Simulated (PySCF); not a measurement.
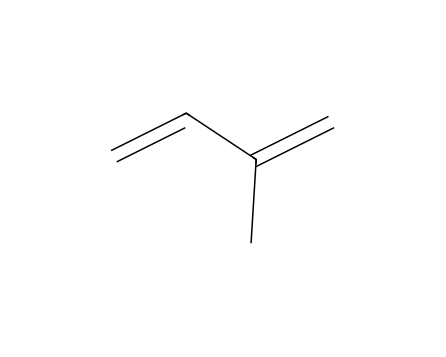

Simulated data, not a measurement (program: PySCF).

A structural formula.

> Give its SMILES.

C=CC(=C)C

> Give the formula, hydrogens included.

C5H8.

> An optimisation with PBE0-D3(BJ)/def2-SVP gave a structure of which point group?

Cs. Other conformers may differ.

The PBE0-D3(BJ)/def2-SVP geometry optimisation behind this (13 atoms in its input) took 20 s on one thread (processor not recorded).
